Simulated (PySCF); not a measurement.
# C4H7BO3: a tour of settings

Which settings matter for C4H7BO3 (`O=CC1COBOC1`)?

Programs: PySCF 2.14.0, with density-fitted response routines of our own. Each step states its level of theory. These are calculated values for one molecule in the gas phase, unless marked as measured. Atoms are numbered from 0 throughout.

## (1) The starting structure

15 atoms, charge 0, multiplicity 1; geometry from: GFN2-xTB.

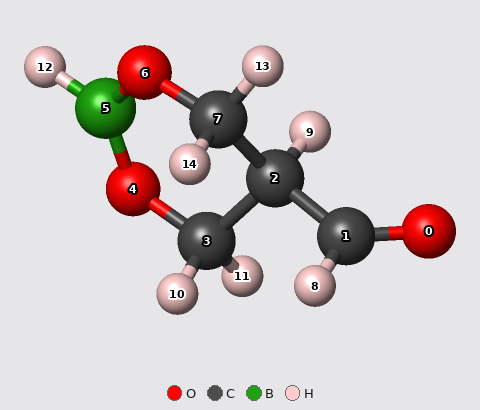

As it starts; oxygen red, carbon dark grey, boron green, hydrogen pink, atoms numbered; sticks join atoms by distance.

## (2) NMR shieldings: PBE0/pcSseg-1

What the job is given:

```
{"job": {"kind": "nmr", "xc": "PBE0", "basis": "pcSseg-1"}, "charge": 0, "multiplicity": 1}
O      2.893393    -0.413732    -0.853153
C      1.995369    -0.334905    -0.066403
C      0.559330    -0.068242    -0.412968
C     -0.342503    -1.212460     0.084090
O     -1.706338    -0.913945    -0.089050
B     -2.126102     0.370255    -0.093909
O     -1.304254     1.430166     0.069923
C      0.076566     1.233935     0.252397
H      2.170133    -0.457574     1.021573
H      0.449318     0.026359    -1.498063
H     -0.151723    -1.402476     1.149141
H     -0.136039    -2.129644    -0.477628
H     -3.262985     0.576372    -0.250488
H      0.587973     2.097172    -0.186313
H      0.293448     1.206708     1.328939
```

With the program's defaults for keys left out, this is: GIAO PBE0/pcSseg-1 NMR shielding, non-relativistic, gas phase.

Run with:

```
> OMP_NUM_THREADS=1 python probes_run.py task.json out
```

This one command runs all jobs of the session in turn.

Standard output:

```text
coarse grid: 13032 points
cycle   1  E = -406.4497410238  dE =  1.409e+00  |g| = 1.028e+00  |ddm| = 3.431e+00
cycle   2  E = -405.9456363410  dE =  5.041e-01  |g| = 1.928e+00  |ddm| = 2.463e+00
cycle   3  E = -406.6350469412  dE = -6.894e-01  |g| = 2.419e-01  |ddm| = 1.890e+00
cycle   4  E = -406.6448067850  dE = -9.760e-03  |g| = 1.021e-01  |ddm| = 2.271e-01
cycle   5  E = -406.6465139816  dE = -1.707e-03  |g| = 1.838e-02  |ddm| = 7.279e-02
cycle   6  E = -406.6465809787  dE = -6.700e-05  |g| = 6.077e-03  |ddm| = 1.807e-02
cycle   7  E = -406.6465883612  dE = -7.383e-06  |g| = 1.322e-03  |ddm| = 5.741e-03
final grid: 127272 points
cycle   8  E = -406.7257202434  dE = -1.779e-05  |g| = 1.652e-02  |ddm| = 2.588e-02
cycle   9  E = -406.7256032424  dE =  1.170e-04  |g| = 3.017e-02  |ddm| = 3.015e-02
cycle  10  E = -406.7257681480  dE = -1.649e-04  |g| = 3.208e-03  |ddm| = 2.160e-02
cycle  11  E = -406.7257700043  dE = -1.856e-06  |g| = 3.505e-04  |ddm| = 2.142e-03
cycle  12  E = -406.7257700265  dE = -2.218e-08  |g| = 1.251e-04  |ddm| = 4.166e-04
cycle  13  E = -406.7257700297  dE = -3.195e-09  |g| = 3.379e-05  |ddm| = 1.302e-04
cycle  14  E = -406.7257700299  dE = -2.531e-10  |g| = 7.968e-06  |ddm| = 3.570e-05
converged SCF energy = -406.7257700299

GIAO shielding tensors (ppm)
atom      isotropic    diamagn.    paramagn.     s11        s22        s33       span
  0 O     -402.681     395.423    -798.104  -1084.656   -476.563    353.176   1437.832
  1 C      -15.682     247.655    -263.338   -111.033    -25.900     89.886    200.919
  2 C      131.310     257.088    -125.777    107.606    118.751    167.574     59.968
  3 C      124.331     245.862    -121.531    105.386    112.601    155.006     49.620
  4 O      218.115     392.511    -174.396     80.665    216.839    356.841    276.177
  5 B       77.628     197.288    -119.659     61.880     71.978     99.027     37.148
  6 O      217.812     392.538    -174.727     80.653    216.548    356.235    275.582
  7 C      124.378     245.867    -121.490    105.605    112.521    155.008     49.403
  8 H       21.982      28.458      -6.476     19.299     20.734     25.912      6.613
  9 H       29.004      33.679      -4.675     26.762     27.534     32.716      5.954
 10 H       27.289      30.601      -3.312     23.845     25.395     32.627      8.782
 11 H       27.504      29.493      -1.988     23.272     27.022     32.218      8.947
 12 H       27.740      29.417      -1.677     24.593     26.832     31.795      7.202
 13 H       27.517      29.512      -1.995     23.267     27.052     32.231      8.964
 14 H       27.309      30.605      -3.296     23.854     25.455     32.618      8.763
```

Wall time 27 s (1 thread of Arm Neoverse V1, shared host); peak memory 0.76 GiB.

Shifts follow as δ = σ(reference) − σ, with reference shieldings (ppm) from runs at the same level and on the same kind of geometry: 1H TMS 31.72, 13C TMS 186.9, 17O H2O 336.1, 11B BF3·OEt2 100.1. The references are single molecules in the gas phase, so shifts against H2O, NH3, PH3, H3PO4 or CFCl3 are not on the usual liquid scales and can be off by tens of ppm. Atoms listed in one row are averaged.

| atoms | environment | σ (ppm) | δ (ppm) | δ scaled to CDCl3 |
| --- | --- | --- | --- | --- |
| C1 | aldehyde carbonyl carbon | -15.7 | 202.6 | 195.8 |
| C3, C7 | sp3 CH2 bonded to O | 124.4 | 62.6 | 59.2 |
| C2 | sp3 CH α to a carbonyl | 131.3 | 55.6 | 52.4 |
| H8 | hydrogen on an aldehyde carbonyl carbon | 21.98 | 9.74 | 9.28 |
| H10, H14 | hydrogen on an sp3 CH2 bonded to O | 27.30 | 4.42 | 4.27 |
| H11, H13 | hydrogen on an sp3 CH2 bonded to O | 27.51 | 4.21 | 4.07 |
| H12 | hydrogen on a boron bonded to 2 O, in a 6-membered ring | 27.74 | 3.98 | – |
| H9 | hydrogen on an sp3 CH α to a carbonyl | 29.00 | 2.71 | 2.66 |
| O0 | aldehyde oxygen | -402.7 | 738.8 | – |
| O4, O6 | oxygen bonded to C, B, in a 6-membered ring | 218.0 | 118.1 | – |
| B5 | boron bonded to 2 O, H, in a 6-membered ring | 77.6 | 22.4 | – |

The scaled column applies a straight-line fit of computed shieldings to shifts measured in CDCl3 (root-mean-square error 0.16 ppm for H, 1.9 ppm for C).

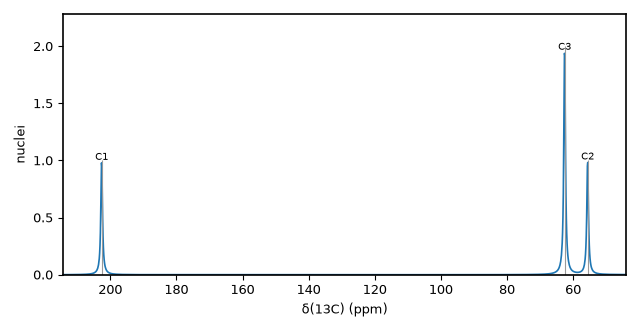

13C lines at the computed shifts, without couplings. Lines are broadened to a width of 0.59 ppm (Lorentzian).

Charges from the same density, by scheme (e):

```csv
atoms,Mulliken,IAO,Hirshfeld,ESP fit
O0,-0.32,-0.36,-0.21,-0.38
C1,0.32,0.27,0.14,0.24
C2,-0.49,-0.20,-0.05,-0.08
"C3, C7",0.15,-0.05,0.02,0.38
"O4, O6",-0.49,-0.39,-0.17,-0.60
B5,0.49,0.36,0.21,0.73
```

Mulliken charges:

O0 -0.32; C1 0.32; C2 -0.49; C3 0.15; O4 -0.49; B5 0.49; O6 -0.49; C7 0.15; H8 0.07; H9 0.15; H10 0.11; H11 0.14; H12 -0.03; H13 0.14; H14 0.11

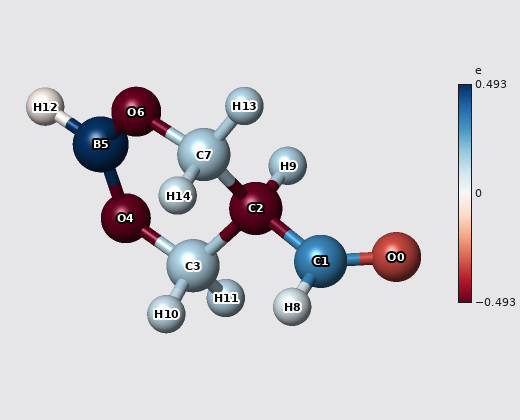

Mulliken charges, as colours on the atoms.

Mayer bond orders: O0–C1 2.05, C1–C2 0.95, C2–C3 0.99, C3–O4 0.89, O4–B5 1.16, B5–O6 1.16, O6–C7 0.89, C7–C2 0.99.

Ring of atoms C2, C3, O4, B5, O6, C7: NICS(0) -1.9, NICS(1) -1.6, NICS(1)zz -0.1 ppm (means of both faces; NICS(1) differs between them: -0.3 and -2.8). The ring holds saturated atoms, so no π current runs round it: these values come from its σ bonds, any local π bonds and neighbouring rings, and say nothing of aromaticity.

Orbitals, density, ELF and potential are computed afterwards from the orbital file.

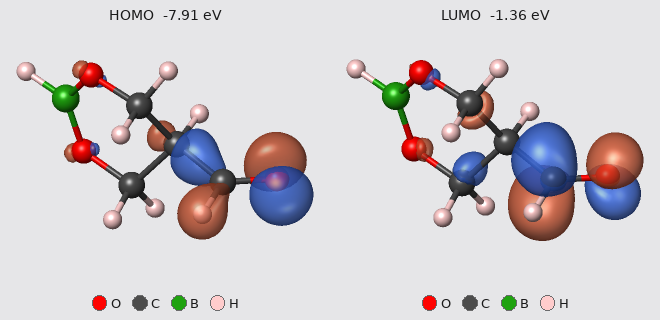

Frontier orbitals at PBE0/pcSseg-1; each surface holds 70 % of the orbital's density, blue and red mark the sign.

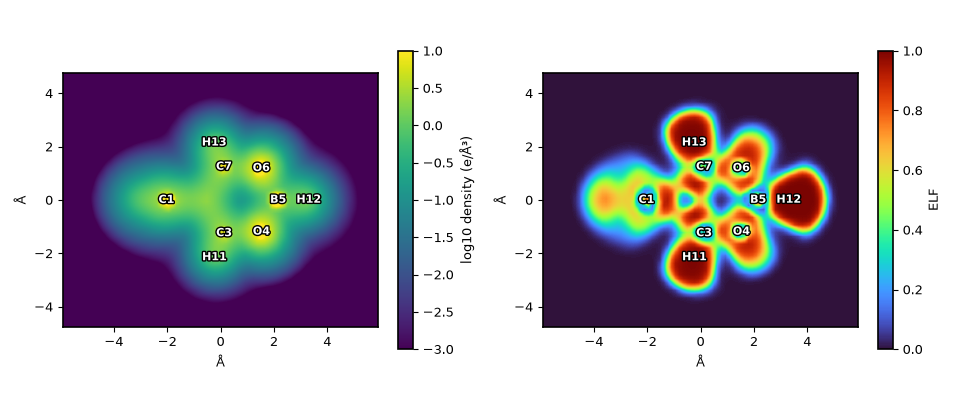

Density (left) and ELF (right) in a plane through or near 9 of the atoms.

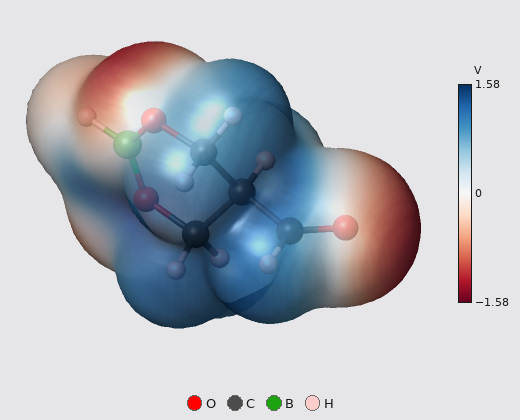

Electrostatic potential on the surface of density 0.002 e/bohr³; red is low, blue high. It runs from -1.29 V near O0 to 1.58 V near H8.

## (3) Excited states and response: PBE0/def2-SVPD

The job, as its differences from that of step 2:

```diff
@@ -1,2 +1,2 @@
-{"job": {"kind": "nmr", "xc": "PBE0", "basis": "pcSseg-1"}, "charge": 0, "multiplicity": 1}
+{"job": {"kind": "uv", "xc": "PBE0", "basis": "def2-SVPD", "nstates": 6, "ntriplets": 2}, "charge": 0, "multiplicity": 1}
 O      2.893393    -0.413732    -0.853153
```

Method: TDDFT PBE0/def2-SVPD, vertical, gas phase, core orbitals frozen in the response.

Standard output:

```text
coarse grid: 13032 points
cycle   1  E = -406.2274459712  dE =  1.340e+00  |g| = 9.829e-01  |ddm| = 6.276e+00
cycle   2  E = -405.7123201001  dE =  5.151e-01  |g| = 1.900e+00  |ddm| = 4.251e+00
cycle   3  E = -406.4071756569  dE = -6.949e-01  |g| = 2.251e-01  |ddm| = 3.197e+00
cycle   4  E = -406.4157103002  dE = -8.535e-03  |g| = 9.948e-02  |ddm| = 3.611e-01
cycle   5  E = -406.4174546005  dE = -1.744e-03  |g| = 1.725e-02  |ddm| = 1.254e-01
cycle   6  E = -406.4175163095  dE = -6.171e-05  |g| = 5.643e-03  |ddm| = 3.695e-02
cycle   7  E = -406.4175230841  dE = -6.775e-06  |g| = 1.146e-03  |ddm| = 1.011e-02
final grid: 127272 points
cycle   8  E = -406.4951961991  dE = -2.477e-05  |g| = 1.520e-02  |ddm| = 1.440e-01
cycle   9  E = -406.4950920366  dE =  1.042e-04  |g| = 2.782e-02  |ddm| = 5.167e-02
cycle  10  E = -406.4952389894  dE = -1.470e-04  |g| = 3.016e-03  |ddm| = 3.586e-02
cycle  11  E = -406.4952407274  dE = -1.738e-06  |g| = 3.516e-04  |ddm| = 3.776e-03
cycle  12  E = -406.4952407514  dE = -2.397e-08  |g| = 1.270e-04  |ddm| = 8.574e-04
cycle  13  E = -406.4952407547  dE = -3.374e-09  |g| = 3.598e-05  |ddm| = 2.779e-04
cycle  14  E = -406.4952407550  dE = -3.010e-10  |g| = 8.100e-06  |ddm| = 8.453e-05
converged SCF energy = -406.4952407550

Static polarisability (au): isotropic 67.584, principal 58.043 61.986 82.722

Singlet excitations
state   eV       nm        f      main configurations
  1   4.1570    298.3   0.00002   H->L 0.98
  2   6.3343    195.7   0.00245   H-1->L 1.00
  3   6.6108    187.5   0.08637   H-2->L 0.96
  4   7.0810    175.1   0.00193   H-3->L 0.97
  5   7.2597    170.8   0.03569   H->L+1 0.88
  6   7.5702    163.8   0.00011   H-4->L 0.92

Triplet excitations (Tamm-Dancoff, eV): 3.5039 5.6834
```

Run time: 41 s. Hardware: 1 thread of Arm Neoverse V1, shared host; peak memory 0.86 GiB.

Frontier orbitals and where they lie:

```
orbital     eV                      atoms
 HOMO−3  -9.86  O4 14 %, O6 14 %, C2 12 %
 HOMO−2  -9.13  O6 25 %, O4 25 %, C2 14 %
 HOMO−1  -8.91   O6 32 %, O4 32 %, C7 8 %
   HOMO  -7.98  O0 58 %, C1 15 %, C2 10 %
   LUMO  -1.47   C1 39 %, O0 35 %, C2 6 %
 LUMO+1   0.21  B5 26 %, O4 11 %, O6 11 %
 LUMO+2   0.53  B5 38 %, O4 12 %, O6 12 %
```

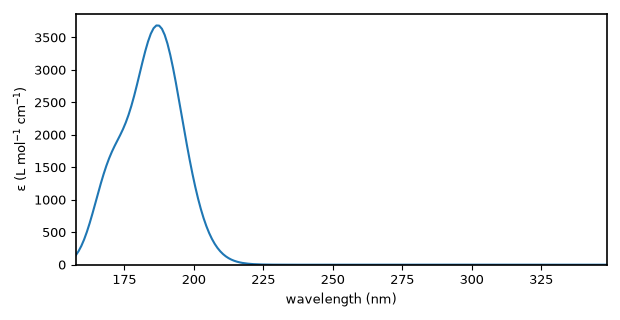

Absorption spectrum: each of the 6 states is a Gaussian band of 0.4 eV half-width at 1/e. Beyond the last state computed it falls off for lack of states.

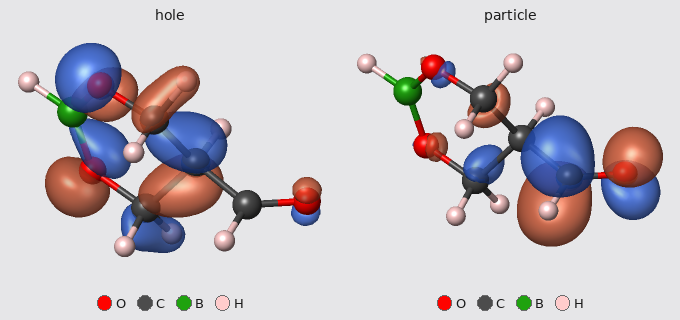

Leading natural transition orbitals of singlet state 3: the electron leaves the hole (left) for the particle orbital (right).

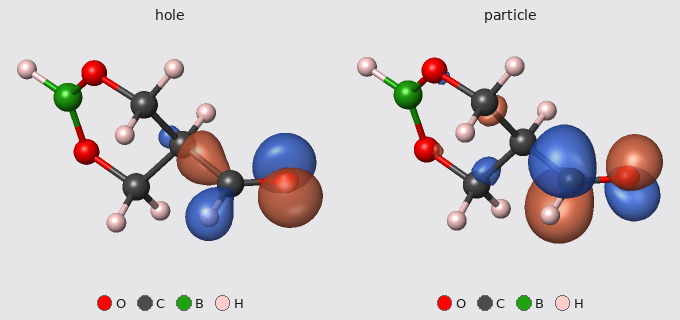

Leading natural transition orbitals of singlet state 1: the electron leaves the hole (left) for the particle orbital (right).

Ground-state properties from the same run:

```csv
property,computed
dipole moment (D),1.74
polarisability (Å³),10.01
HOMO–LUMO gap (eV),6.51
−ε(HOMO) (eV),7.98
```

[end of part 1 of 3]
